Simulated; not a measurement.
# GeSe: response to strain

GeSe is deformed so: xy engineering shear strain of -4 %. What stress and forces result, by LAPW, PAW and all-electron datasets made for the crystal?

Method: DFT PBE, scalar-relativistic.

1 further run of the same task is left out (set aside as unsound or not needed).

## 1. The structure to begin with

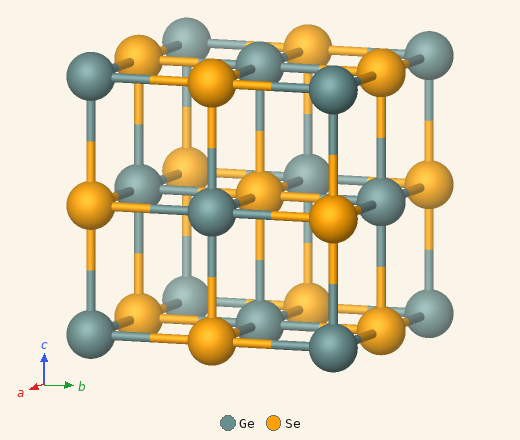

Start, viewed slightly off an axis; germanium teal, selenium orange. Atoms on the faces are drawn again on the opposite ones. The cell drawn here is the conventional one.

Structure file:

```cif
data_structure
_symmetry_space_group_name_H-M 'Fm-3m'
_symmetry_Int_Tables_number 225
_cell_length_a 5.6627
_cell_length_b 5.6627
_cell_length_c 5.6627
_cell_angle_alpha 90.000
_cell_angle_beta 90.000
_cell_angle_gamma 90.000
_cell_volume 181.58
loop_
_atom_site_label
_atom_site_type_symbol
_atom_site_symmetry_multiplicity
_atom_site_Wyckoff_symbol
_atom_site_fract_x
_atom_site_fract_y
_atom_site_fract_z
_atom_site_occupancy
Ge1 Ge 4 a 0.00000 0.00000 0.00000 1
Se1 Se 4 b 0.50000 0.00000 0.00000 1
```

The file gives the conventional cell by its symmetry; the runs use the cell typed in the input.

Atoms are numbered in the order of the input: Ge1, Se2.

## 2. The deformed structure

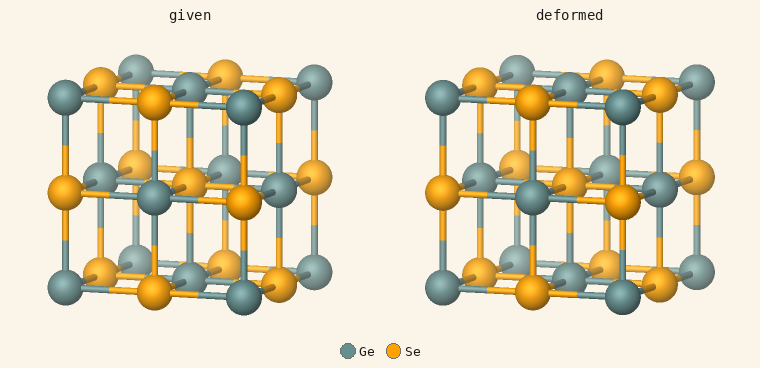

Given and deformed, at one scale.

Space group Fm-3m before, Immm after.

## 3. Full-potential LAPW

Input file input.yaml:

```yaml
crystal:
  lattice:
    - [-0.0566268902, 2.831344508, 2.831344508]
    - [2.831344508, -0.0566268902, 2.831344508]
    - [2.7747176178, 2.7747176178, 0.0]
  atoms:
    - { symbol: Ge, position: [0.0, 0.0, 0.0] }
    - { symbol: Se, position: [0.5, 0.5, 0.5] }
kpoints:
  mp_grid: { grid: [12, 12, 12] }
scf:
  occupations: { method: fermi_dirac, width: 0.08 }
hamiltonian:
  xc: pbe
  pseudopotentials: { kind: all_electron, lapw: { basis_error: 0.0005 } }
output:
  forces: true
  stress: true
  eigenvalues: true
```

Launch:

```console
> dft run input.yaml --threads 1 --pin off --max-ram 2048MiB --backend cpu --events-out ev --progress --plain --runs-dir out
```

The program printed (excerpt; [...] marks lines left out):

```text
LAPW: plane waves up to 7.712 Å⁻¹, error target 5.0e-4 eV per atom; small_component_spin mean_spin; Ge in spheres of 1.439 Å, 22 of its electrons in bands, Dirac shells []; Se in spheres of 1.393 Å, 24 of its electrons in bands, Dirac shells []
[...]
Pseudopotentials: kind: all_electron
Pseudopotential: Ge, LAPW, valence charge 22, Koelling and Harmon's equation, gaussian nucleus
Pseudopotential: Se, LAPW, valence charge 24, Koelling and Harmon's equation, gaussian nucleus
Functional definition: PBE
[...]
Crystal: 2 atoms, lattice volume = 45.377 Å³
Basis set: ecut = 226.58821060423554 eV, 335 PW (Γ), exchange–correlation at level 2
Bands: 28, of which v1, the nominal top of the filled ones, is band 23 counted from 1 (22 counted from 0)
Symmetry: 8 space group operations
Space group: Immm (ITA 71), of the structure as read, at distance tolerance 3.6e-5 Å
k-points: 280 of 1728
[...]
SCF iter   1: F=—  HF=-123242.493426 eV  |F-HF|=—  |Δ(HF+E_count)|=         —  Δρ=1.99e-2  dr2=3.44e-1  ethr=7.48e-4  ⟨swp⟩=2.2  Hψ=49611  notcnv=0
[...]
SCF iter   7: F=-123242.395873 eV  HF=-123242.395873 eV  |F-HF|=2.13e-8  |Δ(HF+E_count)|=   3.93e-7  Δρ=5.49e-6  dr2=1.11e-8  ethr=1.30e-9  ⟨swp⟩=3.0  Hψ=24378  notcnv=0
[...]
SCF converged after 7 iterations
Free energy (F): -123242.395873 eV
[...]
E sigma→0 (E₀):  -123242.395324 eV
Entropy (-TS):   -0.001098 eV (-0.549 meV/atom)
Fermi energy:    10.356704 eV
[...]
--- Forces (eV/Å), atoms counted from 1 ---
  atom   1  Ge     0.00000000     0.00000000    -0.00000000
  atom   2  Se     0.00000000     0.00000000    -0.00000000
[...]
--- Stress (GPa, compression-positive) ---
        0.063805       1.185225       0.000000
        1.185225       0.063805      -0.000000
        0.000000      -0.000000      -0.007738
  P = ⅓ Tr σ = 0.0400 GPa (0.400 kbar)
--- Band table (eV; the first three rows and the last of 280) ---
[...]
```

Run time: 69 s. Hardware: 1 thread, shared host.

Read from it: pressure 0.04 GPa; no gap.

## 4. PAW on the default files

Changes to input.yaml since step 3:

```diff
@@ -14,3 +14,3 @@
   xc: pbe
-  pseudopotentials: { kind: all_electron, lapw: { basis_error: 0.0005 } }
+  pseudopotentials: { kind: paw }
 output:
@@ -19 +19,6 @@
   eigenvalues: true
+  efg: { contact_densities: true }
+  write_density: true
+  write_potential: true
+  elf: true
+  volumetric_format: npy
```

Launch:

```console
> dft run input.yaml --threads 1 --pin off --max-ram 2048MiB --backend cpu --events-out ev --progress --plain --runs-dir out
```

The program printed (excerpt; [...] marks lines left out):

```text
[...]
Pseudopotentials: kind: paw
Pseudopotential: Ge, paw, valence charge 14, recommended cutoff 420 eV (normal)
Pseudopotential: Se, paw, valence charge 16, recommended cutoff 420 eV (normal)
[... 1 set-up line as earlier in the session ...]
[...]
Crystal: 2 atoms, lattice volume = 45.377 Å³
Basis set: ecut = 420 eV, 889 PW (Γ), exchange–correlation on 54×54×54 points (8 copies of the dense FFT grid, shifted against one another)
Bands: 19, of which v1, the nominal top of the filled ones, is band 15 counted from 1 (14 counted from 0)
[... 2 set-up lines as earlier in the session ...]
k-points: 280 of 1728
[...]
SCF iter   1: F=—  HF=-9764.485368 eV  |F-HF|=—  |Δ(HF+E_count)|=         —  Δρ=2.04e-3  dr2=3.09e-3  ethr=1.77e-3  ⟨swp⟩=5.4  Hψ=24072  notcnv=0
[...]
  atom   1  Ge     0.00000000     0.00000000     0.00000000
  atom   2  Se     0.00000000     0.00000000    -0.00000000
[...]
--- Stress (GPa, compression-positive) ---
        0.051765       1.185663       0.000000
        1.185663       0.051765      -0.000000
        0.000000      -0.000000      -0.019809
  P = ⅓ Tr σ = 0.0279 GPa (0.279 kbar)
--- PAW observables at the nuclei: V_zz in 10²¹ V/m², potentials from the cell's mean, atoms counted from 1 ---
  atom   1  Ge V_zz =    +0.090974   η = 0.6055   by run symmetry: allowed
            electrostatic potential = -4321.352983 V   contact ρ = 210310.611206 e/Å³
  atom   2  Se V_zz =    -1.739373   η = 0.9477   by run symmetry: allowed
            electrostatic potential = -4710.678900 V   contact ρ = 262889.919096 e/Å³
--- Band table (eV; the first three rows and the last of 280) ---
  k-point 0: bands = ["-38.6822", "-38.6808", "-38.6781", "-38.6728", "-38.6728", "-15.8397", "-15.8391", "-15.8378", "-15.8377", "-15.8373", "-5.4047", "3.7135", "6.8654", "7.0586", "7.2771", "13.2563", "13.3159", "13.4084", "15.0696"]
[...]
```

It took 21 s on 1 thread, shared host.

Result: pressure 0.03 GPa; no gap; Vzz Ge1 0.09 (η = 0.61), Se2 -1.74 (η = 0.95) (10²¹ V/m²).

The fields are shown in the conventional cell of this run's space group, carried over from its grid by interpolation.

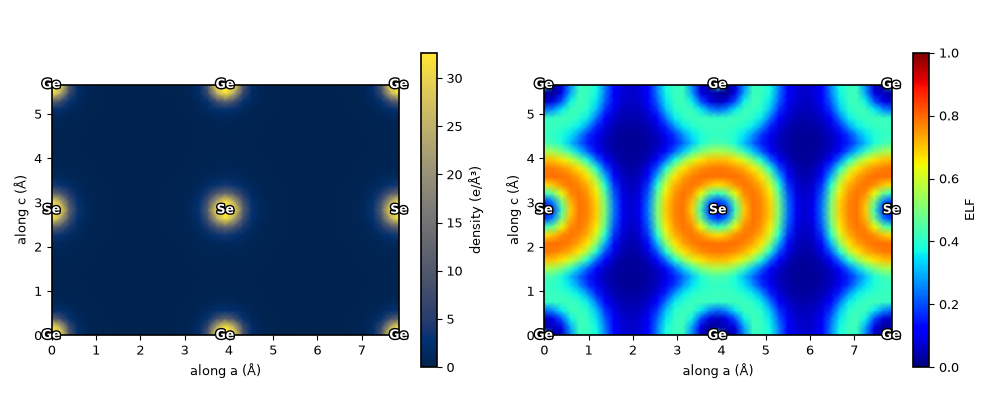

Density (left) and ELF (right) in a lattice plane of the grid's cell (edges 3.92 and 5.66 Å, at 0.000 of the third edge), which holds Ge and Se. Only atoms in the plane are labelled; the density scale stops at 32.63 e/Å³. Both are smooth fields of the valence electrons: close to the nuclei they are not physical.

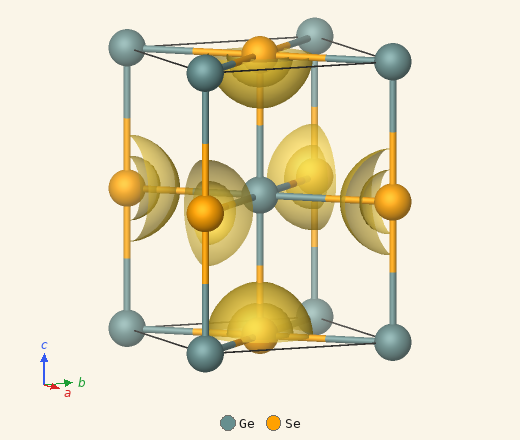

Surface of ELF = 0.74, drawn in one cell.

The highest ELF values outside the cores: 0.80 in the shell around Se, 0.8 Å from Se.

## 5. Datasets made for this crystal

Changes to input.yaml since step 4:

```diff
@@ -14,3 +14,3 @@
   xc: pbe
-  pseudopotentials: { kind: paw }
+  pseudopotentials: { kind: all_electron, datasets: crystal }
 output:
@@ -20,5 +20 @@
   efg: { contact_densities: true }
-  write_density: true
-  write_potential: true
-  elf: true
-  volumetric_format: npy
```

Launch:

```console
> dft run input.yaml --threads 1 --pin off --max-ram 2048MiB --backend cpu --events-out ev --progress --plain --runs-dir out
```

The program printed (excerpt; [...] marks lines left out):

```text
[...]
[... 1 set-up line as earlier in the session ...]
Pseudopotential: Ge, paw, valence charge 14, recommended cutoff 160 eV (normal), Koelling and Harmon's equation, gaussian nucleus
Pseudopotential: Se, paw, valence charge 16, recommended cutoff 160 eV (normal), Koelling and Harmon's equation, gaussian nucleus
[... 1 set-up line as earlier in the session ...]
[...]
Crystal: 2 atoms, lattice volume = 45.377 Å³
Basis set: ecut = 160 eV, 189 PW (Γ), exchange–correlation on 40×40×40 points (8 copies of the dense FFT grid, shifted against one another)
Bands: 9, of which v1, the nominal top of the filled ones, is band 5 counted from 1 (4 counted from 0)
[... 2 set-up lines as earlier in the session ...]
k-points: 280 of 1728
[...]
        1.185231       0.062052      -0.000000
        0.000000      -0.000000      -0.009606
  P = ⅓ Tr σ = 0.0382 GPa (0.382 kbar)
  It holds what live shells' own plane waves past their cutoff add
--- PAW observables at the nuclei: V_zz in 10²¹ V/m², potentials from the cell's mean, atoms counted from 1 ---
  atom   1  Ge V_zz =    +0.075697   η = 0.6512   by run symmetry: allowed
            electrostatic potential = -4321.323191 V   contact ρ = 210380.639231 e/Å³
  atom   2  Se V_zz =    -1.744342   η = 0.9401   by run symmetry: allowed
            electrostatic potential = -4710.646012 V   contact ρ = 262960.365253 e/Å³
--- Band table (eV; the first three rows and the last of 280) ---
  k-point 0: bands = ["-4.3908", "4.7281", "7.8798", "8.0730", "8.2914", "14.2713", "14.3310", "14.4235", "16.0825"]
[...]
  guard bands above this table: 0 of the run's 9 bands, where the rule asks 2: the bands that hold charge and the lowest empty level above them stay in the table. A level can be missing at the table's top as with no guard band: raise scf.n_extra_bands
```

It took 20 s on 1 thread, shared host.

In short: pressure 0.04 GPa; no gap; Vzz Ge1 0.08 (η = 0.65), Se2 -1.74 (η = 0.94) (10²¹ V/m²).

## 6. Side by side

Stress (GPa, compression positive):

| method | xx | yy | zz | yz | xz | xy |
| --- | --- | --- | --- | --- | --- | --- |
| LAPW | 0.06 | 0.06 | -0.01 | 0.00 | 0.00 | 1.19 |
| PAW | 0.05 | 0.05 | -0.02 | 0.00 | 0.00 | 1.19 |
| crystal datasets | 0.06 | 0.06 | -0.01 | 0.00 | 0.00 | 1.19 |

| method | pressure (GPa) | Vzz Ge1 (10²¹ V/m²) | Vzz Se2 (10²¹ V/m²) | SCF cycles, all passes | time |
| --- | --- | --- | --- | --- | --- |
| LAPW | 0.04 | – | – | 7 | 69 s |
| PAW | 0.03 | 0.09 | -1.74 | 7 | 21 s |
| crystal datasets | 0.04 | 0.08 | -1.74 | 7 | 20 s |

## 7. Outcome

```
                                 quantity                                           value
                                 pressure  LAPW 0.04, PAW 0.03, crystal datasets 0.04 GPa
largest shear or deviatoric stress (LAPW)                                        1.19 GPa
```

The largest part of the stress beyond the pressure is 1.19 GPa in size, in the xy component; the atoms are carried along and not relaxed. No run of the undeformed cell stands beside it, so the pressure holds what the given cell had before the change. PAW: stress within 0.01 GPa of LAPW. Crystal datasets: stress within 0.01 GPa of LAPW.
